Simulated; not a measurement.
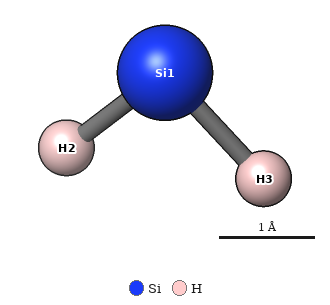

Fig. 1: The input geometry (ball-and-stick view, seen at a tilt; atoms are numbered from 1 in the order of the input).

Single-point calculation of SiH₂

SiH₂, computed with CCSD(T)/def2-SVP, RHF.

The geometry was optimised with PBE0/def2-SVP.

### Input file
```yaml
crystal:
  periodic: [false, false, false]
  atoms:
    - {symbol: Si, position_ang: [-0.062472, -1.541595, 0.842905]}
    - {symbol: H, position_ang: [-0.121329, -0.737359, 2.147752]}
    - {symbol: H, position_ang: [1.222900, -2.245346, 1.296143]}
basis:
  gaussian:
    orbitals: def2-SVP
total_charge: 0
correlation:
  method: ccsd_t
  frozen_orbitals: {H: 0, Si: 5}
scf:
  omitted_lower_state_checks: [cluster_reference, increment]
```

Run as:
```bash
dft run run.yaml --threads 1 --pin off --max-ram 3480MiB --events-out events.jsonl --progress --plain --runs-dir runs
```

### The program's output
```
Functional definition: HF
  name "HF"
  exchange = exact_x
  correlation = 0
these checks for a lower state are left out or cut short: cluster_reference, increment
272 factors; integrals over basis functions are off by at most 7.1e-4 eV
mean field evaluation 1: about -7888.9708 eV, gradient 7.1e0 eV
mean field evaluation 2: about -7888.9708 eV, gradient 7.1e0 eV
mean field evaluation 4: about -7889.2585 eV, gradient 3.8e-1 eV
mean field evaluation 8: about -7889.2598 eV, gradient 1.2e-6 eV
mean field -7889.25984540 eV, -289.9249517861 hartree, gradient 1.6e-6 eV, S^2 0.000000; 0 other end points of the search recorded, 0 dependent functions left out; unrestricted orbitals would lower it
5 core orbitals not correlated: weight in the atoms' cores, before any rotation towards them, 1.000 or more for the frozen orbitals, at most 0.000 for the correlated occupied ones
reference -7889.25984540 eV, -289.9249517861 hartree; 3, 3 occupied and 20, 20 virtual orbitals, 272 factors
second order -2.36671354 eV of doubles, -0.00000000 eV of singles
cycle   1  -2.87802015 eV  change   -5.1e-1 eV  update   6.3e-2
cycle   2  -3.11154477 eV  change   -2.3e-1 eV  update   2.7e-2
cycle   3  -3.11927604 eV  change   -7.7e-3 eV  update   8.4e-3
cycle   4  -3.12185191 eV  change   -2.6e-3 eV  update   2.6e-3
cycle   5  -3.12137152 eV  change    4.8e-4 eV  update   8.6e-4
cycle   6  -3.12130989 eV  change    6.2e-5 eV  update   3.0e-4
cycle   7  -3.12145551 eV  change   -1.5e-4 eV  update   9.0e-5
cycle   8  -3.12140170 eV  change    5.4e-5 eV  update   2.4e-5
cycle   9  -3.12140703 eV  change   -5.3e-6 eV  update   6.4e-6
cycle  10  -3.12140967 eV  change   -2.6e-6 eV  update   1.4e-6
perturbative correction -0.06047372 eV, -0.0022223682 hartree
Total energy: -7892.44172879 eV, -290.0418838440 hartree
Checks for a lower state left out: cluster_reference, increment
```

### Key numbers

| quantity | value |
| --- | --- |
| outcome | converged |
| total energy | −290.041884 hartree |
| SCF energy | −289.924952 hartree |
| MP2 energy | −290.011927 hartree |
| CCSD energy | −290.039661 hartree |
| correlation energy | −0.116932 hartree |
| (T) correction | −0.002222 hartree |
| basis functions | 28 |
| T1 diagnostic | 0.014 |
| SCF solution under orbital rotations | stable within restricted orbitals |
| hardware | 1 thread of Arm Neoverse V2, 24 GiB of memory available, shared host |
| peak memory | 0.084 GiB |
